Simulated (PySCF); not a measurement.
Run report: C$_{3}$H$_{9}$BO$_{2}$Si, spin–spin coupling calculation

The run: spin–spin coupling calculation of C$_{3}$H$_{9}$BO$_{2}$Si. Method and program: B97-D/6-31++G** indirect spin-spin coupling, non-relativistic, IEF-PCM cyclohexane (PySCF 2.14.0).

The geometry comes from this level: GFN2-xTB. It belongs to a series of runs on one base structure; here: solvent cyclohexane; B97-D/6-31++G**; level_shift 0.3; aux def2-qzvpp-jkfit. Figures and captions count atoms from 1; the log counts them from 0 in places.

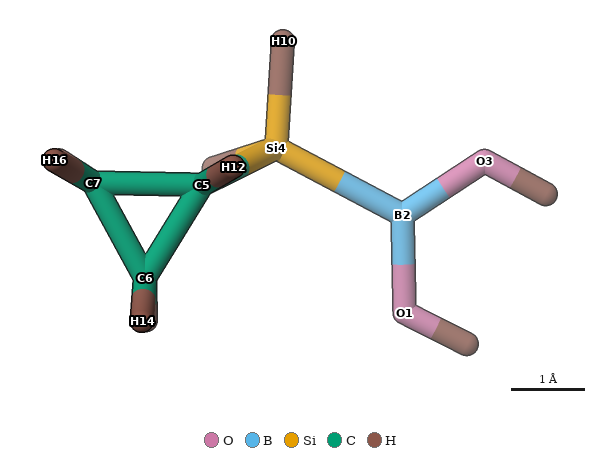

Figure 1. The structure as given in the input (stick view, seen at a tilt; atoms are numbered from 1 in the order of the input). Bond lengths as drawn: B–O 1.35 to 1.36 Å, B–Si 1.97 Å, C–C 1.49 to 1.50 Å, C–H 1.08 to 1.09 Å, C–Si 1.90 Å, H–O 0.96 Å and H–Si 1.48 Å.

**Summary**

```tsv
quantity	value
outcome	converged
total energy	−584.377583 hartree
HOMO	−6.41 eV
LUMO	−0.90 eV
dipole moment	3.68 D
hardware	1 CPU thread, shared host
wall time	29 s
peak memory	0.79 GiB
```

**Notes**

Settings chosen away from the usual ones: solvent cyclohexane; B97-D/6-31++G**; level_shift 0.3; aux def2-qzvpp-jkfit.

**Input file**
```
{"job": {"kind": "j", "xc": "B97-D", "basis": "6-31++G**", "solvent": "cyclohexane", "scf": {"level_shift": 0.3, "aux": "def2-qzvpp-jkfit"}}, "charge": 0, "multiplicity": 1}
O      2.057778    -1.461969    -0.645669
B      2.104676    -0.233832    -0.075650
O      3.202025     0.213416     0.582310
Si     0.540199     0.957879    -0.224930
C     -1.004390     0.236037     0.604639
C     -1.835126    -0.788041    -0.117141
C     -2.377177     0.584303     0.106019
H      2.831525    -2.026734    -0.569856
H      3.963431    -0.370744     0.641913
H      0.729903     2.293499     0.374760
H      0.142152     1.229355    -1.623461
H     -0.936701     0.087895     1.677512
H     -1.545160    -1.061990    -1.120037
H     -2.255166    -1.607265     0.449004
H     -2.453909     1.244851    -0.743393
H     -3.171659     0.712285     0.826855
```

The first line tells a small driver script what to run in PySCF; the rest is the geometry in Å.

Command:
```bash
OMP_NUM_THREADS=1 python <driver script> task.json out
```

**The program's output**
```
final grid: 127528 points
cycle   1  E = -584.1973394583  dE =  7.536e-01  |g| = 9.183e-01  |ddm| = 4.452e+00
cycle   2  E = -584.2171746540  dE = -1.984e-02  |g| = 9.599e-01  |ddm| = 2.410e+00
cycle   3  E = -584.3655588300  dE = -1.484e-01  |g| = 2.400e-01  |ddm| = 8.113e-01
cycle   4  E = -584.3768656533  dE = -1.131e-02  |g| = 5.234e-02  |ddm| = 2.381e-01
cycle   5  E = -584.3775401076  dE = -6.745e-04  |g| = 9.380e-03  |ddm| = 1.113e-01
cycle   6  E = -584.3775772743  dE = -3.717e-05  |g| = 3.574e-03  |ddm| = 4.302e-02
cycle   7  E = -584.3775823419  dE = -5.068e-06  |g| = 1.140e-03  |ddm| = 2.094e-02
cycle   8  E = -584.3775831737  dE = -8.318e-07  |g| = 5.297e-04  |ddm| = 9.820e-03
cycle   9  E = -584.3775833606  dE = -1.869e-07  |g| = 2.596e-04  |ddm| = 5.075e-03
cycle  10  E = -584.3775834065  dE = -4.590e-08  |g| = 1.443e-04  |ddm| = 2.516e-03
cycle  11  E = -584.3775834194  dE = -1.292e-08  |g| = 6.095e-05  |ddm| = 1.186e-03
cycle  12  E = -584.3775834227  dE = -3.257e-09  |g| = 3.112e-05  |ddm| = 6.945e-04
cycle  13  E = -584.3775834236  dE = -9.011e-10  |g| = 1.632e-05  |ddm| = 3.408e-04
level shift removed, Fock matrix diagonalised once more
converged SCF energy = -584.3775834236

Indirect spin-spin couplings (Hz)
  i      j    bonds     total        FC       PSO       DSO        SD
  0 O    1 B    1     -8.434   -12.311     4.129    -0.149    -0.103
  0 O    3 Si   2     18.944    18.752     0.143     0.002     0.047
  0 O    4 C    3      0.477     0.463     0.024    -0.009         -
  0 O    7 H    1    -88.711   -78.311    -9.990    -0.409         -
  0 O    8 H    3     -2.939    -3.799     0.800     0.061         -
  0 O    9 H    3     -6.074    -6.214    -0.066     0.206         -
  0 O   10 H    3      1.007     0.984     0.003     0.019         -
  0 O   12 H    5     -0.237    -0.215     0.090    -0.113         -
  1 B    2 O    1     -8.113   -12.042     4.179    -0.147    -0.103
  1 B    3 Si   1   -146.980  -146.202     0.293    -0.172    -0.899
  1 B    4 C    2      2.445     2.562    -0.109     0.052    -0.060
  1 B    5 C    3      0.148     0.157    -0.020     0.015    -0.004
  1 B    6 C    3      3.657     3.693     0.026    -0.050    -0.012
  1 B    7 H    2     -2.955    -1.586    -0.224    -1.033    -0.112
  1 B    8 H    2     -3.118    -1.746    -0.229    -1.035    -0.108
  1 B    9 H    2      2.800     2.985    -0.098    -0.119     0.032
  1 B   10 H    2      2.060     2.201    -0.115    -0.064     0.038
  1 B   11 H    3     -0.224    -0.244    -0.094     0.128    -0.014
  1 B   15 H    4      0.859     0.976     0.148    -0.254    -0.011
  2 O    3 Si   2     19.853    19.631     0.161     0.002     0.060
  2 O    4 C    3     -1.773    -1.779    -0.005     0.012         -
  2 O    6 C    4     -0.535    -0.534    -0.027     0.026         -
  2 O    7 H    3     -2.919    -3.785     0.803     0.063         -
  2 O    8 H    1    -87.435   -77.095    -9.939    -0.400         -
  2 O    9 H    3      0.571     0.579     0.019    -0.028         -
  2 O   10 H    3     -3.484    -3.585    -0.046     0.147         -
  2 O   11 H    4      0.202     0.191    -0.004     0.015         -
  2 O   15 H    5     -0.326    -0.363    -0.062     0.098         -
  3 Si   4 C    1    -74.137   -74.099     1.254    -0.115    -1.178
  3 Si   5 C    2      0.891     0.690     0.177     0.005     0.019
  3 Si   6 C    2      1.780     1.492     0.261     0.008     0.019
  3 Si   7 H    3     -9.244    -9.355    -0.272     0.404    -0.021
  3 Si   8 H    3     -9.366    -9.472    -0.276     0.405    -0.022
  3 Si   9 H    1   -170.413  -170.214     0.643    -0.280    -0.562
  3 Si  10 H    1   -168.779  -168.617     0.650    -0.298    -0.514
  3 Si  11 H    2     -2.436    -2.658     0.238     0.104    -0.120
  3 Si  12 H    3     -5.898    -5.950     0.076    -0.072     0.047
  3 Si  13 H    3     -3.316    -3.416    -0.125     0.244    -0.019
  3 Si  14 H    3     -6.483    -6.614     0.112    -0.057     0.075
  3 Si  15 H    3     -3.287    -3.411    -0.109     0.248    -0.016
  4 C    5 C    1     19.289    19.623    -0.549     0.214         -
  4 C    6 C    1     20.543    20.921    -0.591     0.213         -
  4 C    7 H    4     -0.554    -0.444     0.174    -0.284         -
  4 C    8 H    4      0.602     0.724     0.146    -0.268         -
  4 C    9 H    2     -0.479    -0.367    -0.080    -0.033         -
  4 C   10 H    2     -5.076    -5.003    -0.020    -0.053         -
  4 C   11 H    1    155.965   154.044     0.857     1.063         -
  4 C   12 H    2     -1.549    -1.688     0.360    -0.221         -
  4 C   13 H    2     -2.275    -2.355     0.354    -0.274         -
  4 C   14 H    2     -1.524    -1.660     0.370    -0.234         -
  4 C   15 H    2     -2.348    -2.432     0.365    -0.281         -
  5 C    6 C    1     23.438    23.886    -0.633     0.186         -
  5 C    9 H    3      5.513     5.764     0.117    -0.367         -
  5 C   10 H    3      1.305     1.225     0.036     0.045         -
  5 C   11 H    2     -2.401    -2.495     0.324    -0.230         -
  5 C   12 H    1    166.036   164.501     0.655     0.879         -
  5 C   13 H    1    164.104   162.574     0.692     0.837         -
  5 C   14 H    2     -1.847    -1.877     0.354    -0.324         -
  5 C   15 H    2     -1.672    -1.669     0.349    -0.351         -
  6 C    8 H    5      0.260     0.364     0.165    -0.268         -
  6 C    9 H    3      0.310     0.387     0.012    -0.088         -
  6 C   10 H    3      2.288     2.193     0.007     0.088         -
  6 C   11 H    2     -2.173    -2.266     0.332    -0.239         -
  6 C   12 H    2     -1.928    -1.952     0.341    -0.318         -
  6 C   13 H    2     -1.758    -1.753     0.347    -0.352         -
  6 C   14 H    1    164.978   163.472     0.648     0.858         -
  6 C   15 H    1    164.238   162.731     0.684     0.822         -
  7 H    8 H    4      1.057     0.565    -1.548     2.040         -
  7 H    9 H    4      2.112     2.970     0.952    -1.810         -
  7 H   10 H    4     -1.440    -0.812     1.018    -1.646         -
  7 H   11 H    5     -0.287     0.063     0.663    -1.013         -
  7 H   12 H    6     -0.219     0.022     0.542    -0.782         -
  7 H   13 H    6     -0.249    -0.008     0.529    -0.771         -
  7 H   14 H    6     -0.404    -0.007     0.690    -1.087         -
  7 H   15 H    6     -0.402    -0.044     0.723    -1.081         -
  8 H    9 H    4     -1.091    -0.483     1.143    -1.752         -
  8 H   10 H    4      0.726     1.492     0.921    -1.687         -
  8 H   11 H    5     -0.381    -0.072     0.537    -0.847         -
  8 H   12 H    6     -0.280     0.031     0.499    -0.810         -
  8 H   13 H    6     -0.271    -0.004     0.487    -0.754         -
  8 H   14 H    6     -0.361     0.040     0.601    -1.002         -
  9 H   10 H    2     -7.555    -6.453     0.270    -1.372         -
  9 H   11 H    3      0.391     0.545     0.106    -0.260         -
  9 H   12 H    4     -1.077    -0.144     0.498    -1.431         -
  9 H   13 H    4      0.428     1.095     0.791    -1.459         -
  9 H   14 H    4     -0.251    -0.159    -0.083    -0.009         -
  9 H   15 H    4     -0.425    -0.168     0.426    -0.683         -
 10 H   11 H    3      5.073     6.289     0.979    -2.195         -
 10 H   12 H    4      0.604    -0.003    -0.667     1.274         -
 10 H   13 H    4     -0.685    -0.277     0.852    -1.260         -
 10 H   14 H    4      0.681    -0.077    -0.815     1.573         -
 10 H   15 H    4     -0.582    -0.228     0.812    -1.166         -
 11 H   12 H    3      4.763     5.498     1.896    -2.631         -
 11 H   13 H    3      8.335     8.186     0.219    -0.070         -
 11 H   14 H    3      4.485     5.234     1.920    -2.669         -
 11 H   15 H    3      8.010     7.868     0.236    -0.094         -
 12 H   13 H    2     -7.670    -7.131     2.295    -2.833         -
 12 H   14 H    3      6.885     6.798     0.309    -0.223         -
 12 H   15 H    3      3.246     4.061     1.926    -2.741         -
 13 H   14 H    3      3.118     3.936     1.937    -2.755         -
 13 H   15 H    3      6.948     6.983     0.395    -0.430         -
 14 H   15 H    2     -7.696    -7.120     2.343    -2.919         -
```

Hardware used: one thread of Arm Neoverse V1. The machine was shared with other jobs.
